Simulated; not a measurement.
# Molecular dynamics, with input and output: SiNH$_{3}$Cl$_{2}$ (part 3 of 3)

SiNH$_{3}$Cl$_{2}$; RHF/def2-SVP. It belongs to a series of runs on one base structure; here: dynamics from the last frame of an earlier run.

Geometry of the input (Å):
```
Si 0.0167  0.0015  0.0210
N  0.0631  -0.0871  1.7350
H  -0.6639  0.2324  2.3740
H  0.9674  0.0560  2.1257
Cl 1.9651  -0.0323  -0.5980
Cl -0.9692  1.7041  -0.6504
H  -0.8639  -1.0109  -0.6131
```

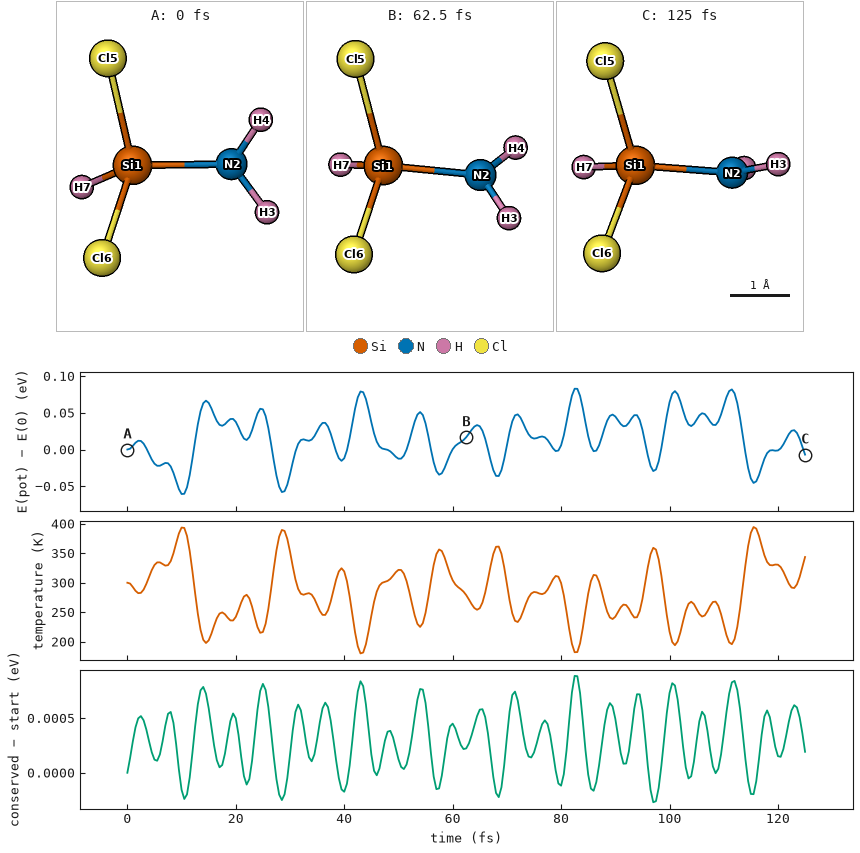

Frames of the molecular dynamics (ball-and-stick, seen at a tilt) above the curves, on which the letters mark them. The trajectory kept here has 251 frames over 125 fs. The temperature starts at 300 K, ranges from 180 to 394 K and averages 279 K over the second half. The potential energy ends 0.007 eV below its first value. The conserved quantity stays within 0.0012 eV. After an unweighted best fit of the last frame on the first, the root-mean-square displacement is 0.75 Å, and H4 has moved furthest (1.46 Å).

```
Total energy: -34390.82747441 eV, -1263.8395987444 hartree
Atom 0 at     0.020228    -0.027300     0.099541 Å, force     0.379253     0.899360    -0.822747 eV/Å
Atom 1 at    -0.027381     0.006475     1.779859 Å, force    -0.915071    -2.267628     0.098610 eV/Å
Atom 2 at     0.421114     0.624008     2.411495 Å, force     0.209793     0.306983     0.238514 eV/Å
Atom 3 at    -0.311876    -0.897590     2.184940 Å, force     0.456602     1.305752    -0.018275 eV/Å
Atom 4 at     1.940005     0.043487    -0.669711 Å, force     0.195029     0.023217     0.064268 eV/Å
Atom 5 at    -0.917880     1.658154    -0.669956 Å, force    -0.018165    -0.175909     0.049539 eV/Å
Atom 6 at    -0.550777    -1.223739    -0.510597 Å, force    -0.307441    -0.091775     0.390092 eV/Å
Dipole moment:    -0.114594    -0.372341     0.579075 e Å
```

### Trajectory as extended XYZ (Å, eV, eV/Å), 28 of the 251 frames kept, from step=0 to step=250
```
7
Properties=species:S:1:pos:R:3:forces:R:3 step=0 time_fs=0.0 energy=-34390.82052 temperature=300.0
Si    0.0167    0.0015    0.0210   -1.4486  -0.0564   0.4611
N     0.0631   -0.0871    1.7350   -0.3897   0.2975  -0.1523
H    -0.6639    0.2324    2.3740    0.4521  -0.3056  -0.7544
H     0.9674    0.0560    2.1257    0.3025   0.0060   0.3639
Cl    1.9651   -0.0323   -0.5980    0.0775  -0.0839  -0.1554
Cl   -0.9692    1.7041   -0.6504    0.2872   0.2334   0.0485
H    -0.8639   -1.0109   -0.6131    0.7189  -0.0909   0.1885
7
Properties=species:S:1:pos:R:3:forces:R:3 step=9 time_fs=4.5 energy=-34390.83411 temperature=321.3
Si    0.0123   -0.0068    0.0219   -0.1782   1.2310   0.9058
N     0.0557   -0.0834    1.7223   -0.1563   0.4546   0.5863
H    -0.6498    0.3000    2.3488    0.3857  -0.3516  -0.6978
H     0.9608   -0.0184    2.1447    0.0650  -0.0294   0.1300
Cl    1.9611   -0.0277   -0.5999    0.1556  -0.0668  -0.1900
Cl   -0.9651    1.7064   -0.6484    0.2362  -0.0292   0.0457
H    -0.7583   -1.0367   -0.5338   -0.5081  -1.2086  -0.7800
7
Properties=species:S:1:pos:R:3:forces:R:3 step=19 time_fs=9.5 energy=-34390.87441 temperature=383.4
Si    0.0049   -0.0081    0.0289   -0.2637  -0.0659  -0.1493
N     0.0506   -0.0751    1.7140    1.5435  -0.3009   0.0604
H    -0.6235    0.3574    2.2737   -1.0000   0.5278   0.7786
H     0.9522   -0.1024    2.1760   -0.5165   0.0093  -0.2319
Cl    1.9575   -0.0229   -0.6031    0.1686   0.0091  -0.1898
Cl   -0.9591    1.7088   -0.6458    0.1358  -0.3062   0.0732
H    -0.6799   -1.1751   -0.5192   -0.0677   0.1268  -0.3412
7
Properties=species:S:1:pos:R:3:forces:R:3 step=28 time_fs=14.0 energy=-34390.75744 temperature=203.3
Si   -0.0033   -0.0092    0.0347   -0.1551  -1.3989  -1.0303
N     0.0604   -0.0681    1.7097   -2.2363   1.2589   1.0267
H    -0.6635    0.4368    2.2548    1.2325  -0.8761  -0.6292
H     0.9108   -0.1793    2.1923    0.7459  -0.0459   0.5069
Cl    1.9552   -0.0185   -0.6072    0.1402   0.0712  -0.1871
Cl   -0.9529    1.7092   -0.6430    0.0289  -0.4420   0.1057
H    -0.6220   -1.2951   -0.5439    0.2438   1.4328   0.2073
7
Properties=species:S:1:pos:R:3:forces:R:3 step=37 time_fs=18.5 energy=-34390.78216 temperature=240.8
Si   -0.0123   -0.0190    0.0340    0.6226  -0.8748  -0.5975
N     0.0502   -0.0485    1.7176    1.2895  -0.5889  -0.0344
H    -0.6251    0.4596    2.2052   -0.7856   0.6498   1.1166
H     0.9064   -0.2555    2.2367   -0.9571   0.2924  -0.4969
Cl    1.9538   -0.0138   -0.6123    0.1082   0.0970  -0.1401
Cl   -0.9466    1.7073   -0.6396   -0.0563  -0.4999   0.1118
H    -0.5466   -1.2908   -0.5542   -0.2214   0.9245   0.0405
7
Properties=species:S:1:pos:R:3:forces:R:3 step=46 time_fs=23.0 energy=-34390.79439 temperature=259.5
Si   -0.0167   -0.0338    0.0297    1.5144   1.1392   0.6395
N     0.0483   -0.0323    1.7265   -1.2389   0.5560  -0.3366
H    -0.6263    0.5184    2.2337    0.3703  -0.2509   0.1103
H     0.8412   -0.3105    2.2514    0.3745  -0.0960   0.2621
Cl    1.9529   -0.0086   -0.6181    0.1226   0.0712  -0.1025
Cl   -0.9405    1.7026   -0.6357   -0.1012  -0.5033   0.1212
H    -0.4964   -1.2097   -0.5662   -1.0417  -0.9162  -0.6940
7
Properties=species:S:1:pos:R:3:forces:R:3 step=56 time_fs=28.0 energy=-34390.87115 temperature=378.1
Si   -0.0104   -0.0426    0.0292    0.8490   0.7390   0.3714
N     0.0314   -0.0074    1.7321   -0.4324   0.1872   0.3637
H    -0.6001    0.5638    2.2829    0.3729  -0.3707  -0.3927
H     0.7901   -0.3785    2.2838   -0.2683   0.0980  -0.3328
Cl    1.9527   -0.0024   -0.6252    0.1258  -0.0299  -0.0384
Cl   -0.9344    1.6942   -0.6305   -0.1143  -0.3694   0.0993
H    -0.5461   -1.1987   -0.6448   -0.5327  -0.2543  -0.0705
7
Properties=species:S:1:pos:R:3:forces:R:3 step=65 time_fs=32.5 energy=-34390.80665 temperature=279.6
Si    0.0014   -0.0451    0.0314   -0.4155  -0.2825  -0.3620
N     0.0093    0.0164    1.7387    1.3466  -1.4528  -0.6696
H    -0.5506    0.5810    2.3031   -1.0102   0.9088   0.5318
H     0.7322   -0.4338    2.2906   -0.4095   0.1859  -0.4965
Cl    1.9533    0.0031   -0.6319    0.1269  -0.1478   0.0122
Cl   -0.9295    1.6845   -0.6253   -0.1094  -0.1730   0.0544
H    -0.6451   -1.2178   -0.7241    0.4712   0.9615   0.9297
7
Properties=species:S:1:pos:R:3:forces:R:3 step=74 time_fs=37.0 energy=-34390.78923 temperature=253.2
Si    0.0109   -0.0486    0.0317   -0.7985   0.1751  -0.2048
N    -0.0015    0.0270    1.7389   -1.3145   0.9238  -0.0143
H    -0.5641    0.6507    2.3421    0.6918  -0.8537  -1.2374
H     0.6507   -0.4832    2.2646    0.7568  -0.6152   0.6339
Cl    1.9546    0.0077   -0.6385    0.1526  -0.2479   0.0052
Cl   -0.9253    1.6738   -0.6197   -0.1245   0.0778  -0.0047
H    -0.7053   -1.1570   -0.7226    0.6364   0.5402   0.8222
7
Properties=species:S:1:pos:R:3:forces:R:3 step=83 time_fs=41.5 energy=-34390.78465 temperature=246.0
Si    0.0156   -0.0502    0.0311   -0.0028   1.7257   0.9022
N    -0.0219    0.0422    1.7380    1.5826  -2.0165  -0.4158
H    -0.5390    0.6691    2.2936   -0.4858   0.5757   0.2999
H     0.6103   -0.5654    2.2739   -0.8254   0.8248  -0.4043
Cl    1.9567    0.0110   -0.6451    0.1194  -0.3189   0.0068
Cl   -0.9217    1.6636   -0.6143   -0.1826   0.3861  -0.1097
H    -0.7128   -1.0554   -0.6500   -0.2054  -1.1769  -0.2791
7
Properties=species:S:1:pos:R:3:forces:R:3 step=93 time_fs=46.5 energy=-34390.81640 temperature=295.3
Si    0.0204   -0.0391    0.0370    0.0385   1.1443   0.5318
N    -0.0269    0.0347    1.7305   -0.5288   0.4668  -0.5400
H    -0.5440    0.7300    2.2504    0.3375  -0.4111  -0.2625
H     0.5053   -0.5943    2.2658    0.4354  -0.4637   0.8535
Cl    1.9598    0.0126   -0.6524    0.0562  -0.3129  -0.0237
Cl   -0.9190    1.6548   -0.6089   -0.2755   0.6558  -0.1971
H    -0.7374   -1.0627   -0.5936   -0.0634  -1.0792  -0.3620
7
Properties=species:S:1:pos:R:3:forces:R:3 step=102 time_fs=51.0 energy=-34390.82890 temperature=315.4
Si    0.0248   -0.0213    0.0459   -0.6638  -1.1044  -0.8750
N    -0.0326    0.0273    1.7172   -0.1257   0.1715   1.1104
H    -0.5325    0.7646    2.2023    0.4157  -0.5471  -0.2087
H     0.4267   -0.6380    2.3173   -0.1910   0.3069  -0.0842
Cl    1.9629    0.0123   -0.6591   -0.0071  -0.2352  -0.0375
Cl   -0.9182    1.6506   -0.6052   -0.3719   0.7869  -0.2694
H    -0.7616   -1.1706   -0.5755    0.9437   0.6215   0.3644
7
Properties=species:S:1:pos:R:3:forces:R:3 step=111 time_fs=55.5 energy=-34390.80185 temperature=274.8
Si    0.0252   -0.0103    0.0495   -0.2766  -1.8778  -0.9489
N    -0.0396    0.0205    1.7159    0.7840  -1.3069   0.7631
H    -0.4938    0.7683    2.1465   -0.5688   1.0508   0.8530
H     0.3391   -0.6610    2.3676   -0.2644   0.5230  -0.6042
Cl    1.9660    0.0106   -0.6661   -0.0641  -0.1194  -0.0284
Cl   -0.9193    1.6507   -0.6029   -0.4285   0.7818  -0.2977
H    -0.7041   -1.2303   -0.5292    0.8185   0.9484   0.2632
7
Properties=species:S:1:pos:R:3:forces:R:3 step=120 time_fs=60.0 energy=-34390.82019 temperature=304.2
Si    0.0241   -0.0111    0.0472    0.8451  -0.6792   0.1954
N    -0.0407    0.0049    1.7247   -1.3051   2.6331   0.1034
H    -0.4842    0.8298    2.1481    0.6496  -1.0262  -0.2624
H     0.2355   -0.6563    2.3833    0.5153  -1.1071   0.7965
Cl    1.9688    0.0084   -0.6732   -0.0489   0.0275  -0.0315
Cl   -0.9228    1.6550   -0.6023   -0.3827   0.5668  -0.2547
H    -0.5752   -1.2122   -0.4633   -0.2733  -0.4150  -0.5467
7
Properties=species:S:1:pos:R:3:forces:R:3 step=130 time_fs=65.0 energy=-34390.78884 temperature=256.8
Si    0.0295   -0.0173    0.0464    1.0952   0.1440   0.9359
N    -0.0561    0.0152    1.7402    0.3743  -1.3627   0.5168
H    -0.4259    0.8290    2.1451   -0.2939   0.8600   0.7237
H     0.1562   -0.7189    2.4349   -0.2205   0.9941  -1.2674
Cl    1.9716    0.0061   -0.6812    0.0401   0.1731  -0.0020
Cl   -0.9291    1.6632   -0.6032   -0.2139   0.1483  -0.1734
H    -0.4612   -1.2395   -0.4495   -0.7813  -0.9567  -0.7334
7
Properties=species:S:1:pos:R:3:forces:R:3 step=139 time_fs=69.5 energy=-34390.83372 temperature=326.5
Si    0.0418   -0.0231    0.0516    0.0972  -1.1331   0.4391
N    -0.0694    0.0169    1.7593   -0.4572   1.4283  -1.1754
H    -0.3819    0.8722    2.1930    0.1971  -0.3680   0.0049
H     0.0752   -0.7173    2.3943    0.2314  -0.8174   0.5100
Cl    1.9744    0.0050   -0.6885    0.1053   0.2533   0.0545
Cl   -0.9360    1.6716   -0.6050    0.0215  -0.2667  -0.0539
H    -0.4295   -1.3417   -0.5031   -0.1952   0.9037   0.2208
7
Properties=species:S:1:pos:R:3:forces:R:3 step=148 time_fs=74.0 energy=-34390.79977 temperature=275.0
Si    0.0550   -0.0358    0.0600   -0.4872  -0.7894   0.0144
N    -0.0868    0.0318    1.7658   -0.1505   0.2574  -0.2533
H    -0.3263    0.8940    2.2478    0.2294  -0.6795  -0.3379
H     0.0085   -0.7640    2.3752    0.0350   0.2800  -0.1940
Cl    1.9777    0.0052   -0.6955    0.1447   0.2502   0.1138
Cl   -0.9428    1.6786   -0.6071    0.2674  -0.6269   0.0348
H    -0.4207   -1.3700   -0.5406   -0.0388   1.3082   0.6222
7
Properties=species:S:1:pos:R:3:forces:R:3 step=157 time_fs=78.5 energy=-34390.81885 temperature=305.7
Si    0.0652   -0.0530    0.0689   -0.3843   1.2952   0.2440
N    -0.1063    0.0486    1.7658    0.3351  -2.3144  -0.5099
H    -0.2519    0.8715    2.2828   -0.1036   0.8561   0.3681
H    -0.0516   -0.7929    2.3467    0.0082   0.9544  -0.5137
Cl    1.9818    0.0068   -0.7019    0.1279   0.1858   0.1773
Cl   -0.9481    1.6821   -0.6091    0.4647  -0.8603   0.0879
H    -0.4203   -1.2863   -0.5249   -0.4480  -0.1168   0.1463
7
Properties=species:S:1:pos:R:3:forces:R:3 step=167 time_fs=83.5 energy=-34390.74745 temperature=197.2
Si    0.0738   -0.0612    0.0808   -0.1782   2.7338   0.0824
N    -0.1238    0.0444    1.7580    0.1351   1.5730  -0.2593
H    -0.1731    0.8930    2.3313    0.1085  -0.8911  -0.9051
H    -0.1162   -0.7686    2.2905    0.0674  -1.3292   1.0834
Cl    1.9871    0.0097   -0.7078   -0.0136   0.0801   0.2506
Cl   -0.9511    1.6806   -0.6107    0.5933  -0.8869   0.1151
H    -0.4732   -1.2136   -0.4957   -0.7126  -1.2797  -0.3671
7
Properties=species:S:1:pos:R:3:forces:R:3 step=176 time_fs=88.0 energy=-34390.79173 temperature=266.8
Si    0.0794   -0.0507    0.0914   -1.1303   0.8840  -1.3182
N    -0.1375    0.0496    1.7490    0.1786  -2.5733   0.9773
H    -0.0935    0.8596    2.3102    0.0716   0.6989   0.2840
H    -0.1672   -0.8208    2.3091    0.0986   1.3488  -0.7061
Cl    1.9919    0.0128   -0.7117   -0.1969  -0.0031   0.3119
Cl   -0.9503    1.6742   -0.6115    0.6063  -0.7045   0.0654
H    -0.5813   -1.2520   -0.4943    0.3721   0.3493   0.3857
7
Properties=species:S:1:pos:R:3:forces:R:3 step=185 time_fs=92.5 energy=-34390.78407 temperature=256.1
Si    0.0775   -0.0335    0.0936   -1.5098  -0.3159  -1.5284
N    -0.1484    0.0301    1.7513    0.5002   0.8313   0.1708
H    -0.0066    0.8647    2.2973   -0.0540  -0.2887  -0.1422
H    -0.2100   -0.7893    2.2900   -0.0022  -0.7843   0.6608
Cl    1.9955    0.0160   -0.7140   -0.3707  -0.0244   0.3619
Cl   -0.9463    1.6639   -0.6120    0.5132  -0.3913  -0.0132
H    -0.6590   -1.2671   -0.4620    0.9232   0.9733   0.4904
7
Properties=species:S:1:pos:R:3:forces:R:3 step=194 time_fs=97.0 energy=-34390.84989 temperature=359.2
Si    0.0659   -0.0176    0.0860   -0.6816  -0.0652  -0.4196
N    -0.1524    0.0166    1.7570    0.6416   0.6560   0.3630
H     0.0747    0.8528    2.2790   -0.1701  -0.5323  -0.0144
H    -0.2521   -0.8053    2.3164    0.0977  -0.0225   0.0850
Cl    1.9972    0.0190   -0.7142   -0.5156  -0.0166   0.3819
Cl   -0.9395    1.6514   -0.6126    0.2748   0.0805  -0.1867
H    -0.6563   -1.2013   -0.3883    0.3532  -0.0999  -0.2092
7
Properties=species:S:1:pos:R:3:forces:R:3 step=204 time_fs=102.0 energy=-34390.75502 temperature=215.7
Si    0.0481    0.0002    0.0747    0.6090   0.3855   1.0186
N    -0.1479    0.0082    1.7674    0.2635  -0.9421  -0.0320
H     0.1548    0.8030    2.2712    0.1156   0.4467   0.6972
H    -0.2853   -0.8219    2.3507    0.2754   0.8728  -0.7338
Cl    1.9956    0.0223   -0.7120   -0.6225   0.0199   0.3864
Cl   -0.9303    1.6383   -0.6145   -0.1083   0.6932  -0.4400
H    -0.6219   -1.1520   -0.3342   -0.5327  -1.4761  -0.8963
7
Properties=species:S:1:pos:R:3:forces:R:3 step=213 time_fs=106.5 energy=-34390.77221 temperature=244.6
Si    0.0351    0.0172    0.0707    0.2696  -1.8500   0.9551
N    -0.1377   -0.0052    1.7757    1.2491   2.7860  -0.9321
H     0.2290    0.7803    2.3174   -0.4333  -0.7430  -0.3487
H    -0.2946   -0.7822    2.3317   -0.2216  -1.6339   0.8123
Cl    1.9907    0.0254   -0.7077   -0.6462   0.0780   0.3951
Cl   -0.9225    1.6303   -0.6188   -0.4416   1.1533  -0.6182
H    -0.6278   -1.2269   -0.3639    0.2240   0.2097  -0.2636
7
Properties=species:S:1:pos:R:3:forces:R:3 step=222 time_fs=111.0 energy=-34390.74093 temperature=198.9
Si    0.0244    0.0224    0.0732    0.2708  -2.8301   0.4280
N    -0.1139    0.0067    1.7754   -0.1866  -1.6083   0.4262
H     0.2742    0.7123    2.3483    0.2373   0.6477   0.3599
H    -0.3121   -0.8360    2.3463    0.3370   1.1482  -1.2038
Cl    1.9822    0.0290   -0.7013   -0.5780   0.1032   0.3661
Cl   -0.9170    1.6285   -0.6264   -0.6155   1.2938  -0.6940
H    -0.6171   -1.2897   -0.4206    0.5349   1.2454   0.3176
7
Properties=species:S:1:pos:R:3:forces:R:3 step=231 time_fs=115.5 energy=-34390.86607 temperature=394.4
Si    0.0157    0.0093    0.0789    0.8264  -1.3129   0.3430
N    -0.0894    0.0059    1.7788    0.4230   0.4583  -0.0581
H     0.3306    0.6828    2.3970   -0.1560  -0.0551  -0.4056
H    -0.3070   -0.8231    2.2775   -0.1107  -0.5388   0.1251
Cl    1.9705    0.0331   -0.6928   -0.4100   0.1022   0.3168
Cl   -0.9148    1.6336   -0.6378   -0.5237   0.9747  -0.5353
H    -0.5614   -1.2471   -0.4522   -0.0490   0.3716   0.2142
7
Properties=species:S:1:pos:R:3:forces:R:3 step=241 time_fs=120.5 energy=-34390.81899 temperature=326.6
Si    0.0131   -0.0143    0.0885    1.4436   1.5359   0.4580
N    -0.0562    0.0096    1.7813   -0.1190  -0.5967  -0.1891
H     0.3806    0.6515    2.4149   -0.0516   0.0039  -0.1948
H    -0.3117   -0.8593    2.2093    0.0682   0.0756   0.3063
Cl    1.9549    0.0383   -0.6813   -0.1134   0.0678   0.2072
Cl   -0.9156    1.6453   -0.6540   -0.2638   0.3475  -0.2300
H    -0.5128   -1.1760   -0.4713   -0.9640  -1.4339  -0.3576
7
Properties=species:S:1:pos:R:3:forces:R:3 step=250 time_fs=125.0 energy=-34390.82747 temperature=343.6
Si    0.0202   -0.0273    0.0995    0.3793   0.8994  -0.8227
N    -0.0274    0.0065    1.7799   -0.9151  -2.2676   0.0986
H     0.4211    0.6240    2.4115    0.2098   0.3070   0.2385
H    -0.3119   -0.8976    2.1849    0.4566   1.3058  -0.0183
Cl    1.9400    0.0435   -0.6697    0.1950   0.0232   0.0643
Cl   -0.9179    1.6582   -0.6700   -0.0182  -0.1759   0.0495
H    -0.5508   -1.2237   -0.5106   -0.3074  -0.0918   0.3901
```

Time and hardware: the run behind this (7 atoms in its input) needed 6.4 min of wall time on one thread of Intel Xeon Platinum 8259CL (Skylake/Cascade Lake), with a peak memory of 0.17 GiB. The command was `dft run input.yaml --threads 1 --pin off --max-ram 2048MiB --backend cpu --events-out ev --progress --plain --runs-dir out`. The host was shared, and the program was a development build.
